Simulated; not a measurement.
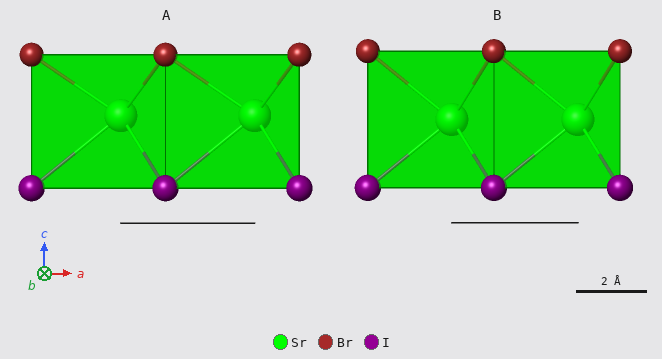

Two geometries of a slab of composition SrIBr (coarse preliminary run), drawn at one scale. One is the start of a relaxation, the other its converged end. A polyhedral model of the 1 × 2 repeat of the cell, outlined in the plane, without the vacuum, seen along the b axis.

Computed with DFT PBE+D3(BJ), scalar-relativistic, plane waves, PAW. Settings: plane-wave cutoff 420 eV; k-point mesh 6 × 6 × 1; occupations gaussian; smearing width 0.1 eV; no spin polarisation; cell and atoms relaxed; force threshold 0.05 eV/Å; at most 80 steps.

Question: Which one is relaxed?

Answer: Structure A is the relaxed one. After 4 accepted moves (5 points after the start) the energy has fallen by 0.241 eV per cell of the calculation. Largest force component: 1.5 eV/Å at the start, 0.018 eV/Å at the end. The SCF was repeated once at an unchanged geometry on a basis and grid sized afresh for the cell, which shifted the energy by 0.7 meV per cell of the calculation at most. The Sr atom moves most relative to the cell and the layer's centre: 0.11 Å along the normal (+c). By element the largest moves are Sr 0.11 Å, Br 0.10 Å, I 0.01 Å. In the plane the drawn cell goes a 4.167 → 4.424 Å (+6.2 %), b 8.333 → 8.848 Å (+6.2 %). Near-neighbour distances that change, for instance: I–Sr 3.100 → 3.292 Å, Br–Sr 3.100 → 3.092 Å. Bond angles that change, for instance: Br–Sr–Br 84.4° → 91.3°, Sr–Br–Sr 84.4° → 91.3°, Br–Sr–I 78.2° → 73.4°.

Run time: the PBE+D3(BJ) cell relaxation behind this (3 atoms in its input) took 54 s (wall time) on one thread (processor not recorded). The program was a development build.
